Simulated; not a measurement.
# V_O in SiO₂ by PBEsol and r²SCAN

An O vacancy (V_O) in SiO₂ (P4₂/mnm), in a supercell of 96 atoms, run with PBEsol and with r²SCAN, both on r²SCAN geometries, the first with 1 × 1 × 1 k-points, the second with 2 × 2 × 2 k-points. Chemical potentials are those of the pure elements in each functional. For O this is the O-rich limit, where the defect costs the most; other conditions shift all charge states alike. Each panel has its own valence edge at zero. The table lists the levels that lie inside the gap in both.

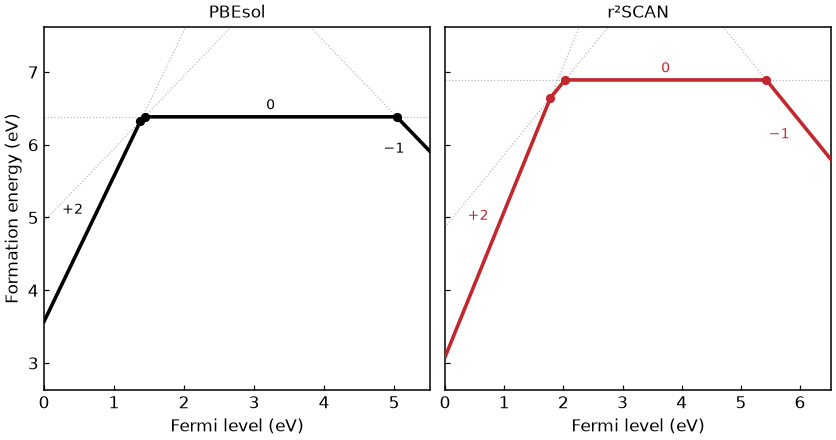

| level above the valence edge (eV) | PBEsol | r²SCAN |
| --- | --- | --- |
| ε(+2/+1) | 1.38 | 1.78 |
| ε(+1/0) | 1.44 | 2.03 |
| ε(0/−1) | 5.04 | 5.43 |
| gap | 5.52 | 6.53 |

The gap opens from 5.52 eV in PBEsol to 6.53 eV in r²SCAN. Through the gap the lowest state goes +2 → +1 → 0 → −1 in both. Of the levels inside both gaps, counted from each one's valence edge, ε(+1/0) moves the most, up by 0.59 eV. Under these conditions the neutral defect costs 6.38 eV in PBEsol and 6.89 eV in r²SCAN. The k-points differ too, so differences of a tenth of an eV needn't come from the functional. Charge states from +2 to −1 were run. Dotted lines continue the other charge states.

Values given without a source come from calculations.

Measured cost of this study's runs, whether or not they are used above, all on 8 threads of Arm Neoverse V2, shared host:

| run | level | formula | atoms | charge | k-mesh | cutoff | runs | wall time |
| --- | --- | --- | --- | --- | --- | --- | --- | --- |
| relaxation of atoms | r2SCAN, spin-polarised | Si32O63 | 95 | -1 to +1 | 1×1×1 | 500 eV | 2 | 2.8 to 4.4 min each |
| relaxation of atoms | r2SCAN | Si32O63 | 95 | 0 to +2 | 1×1×1 | 500 eV | 2 | 92 s to 1.7 min each |
| relaxation of atoms | r2SCAN | SiO2 | 48 | 0 | 1×1×2 | 500 eV | 1 | 11 s |
| SCF and bands | r2SCAN | SiO2 | 6 | 0 | 7×7×10 | 500 eV | 2 | 2.4 to 2.5 s each |
| SCF and fields at the nuclei, from a saved state | r2SCAN, spin-polarised | Si32O63 | 95 | -1 to +1 | 2×2×2 | 500 eV | 2 | 3.4 to 3.6 min each |
| SCF, from a saved state | r2SCAN | Si32O63 | 95 | 0 to +2 | 2×2×2 | 500 eV | 5 | 64 to 88 s each |
| SCF | r2SCAN | SiO2 | 48 | 0 | 2×2×4 | 500 eV | 1 | 19 s |
| place-levels (post-processing) | r2SCAN | Si32O63 | 95 | 0 | – | – | 1 | 0.52 s |
| SCF | PBEsol, spin-polarised | Si32O63 | 95 | -1 to +1 | 1×1×1 | 420 eV | 2 | 29 s each |
| SCF | PBEsol | Si32O63 | 95 | 0 to +2 | 1×1×1 | 420 eV | 2 | 12 s each |
| SCF | PBEsol | SiO2 | 12 | 0 | 2×2×2 | 420 eV | 1 | 0.72 s |
| SCF and bands | PBEsol | SiO2 | 6 | 0 | 7×7×10 | 420 eV | 1 | 1.5 s |
| place-levels (post-processing) | PBEsol | Si32O63 | 95 | 0 | – | – | 1 | 0.26 s |

Each time is that of one step. Some steps read the files of earlier runs, which need not all be listed here.
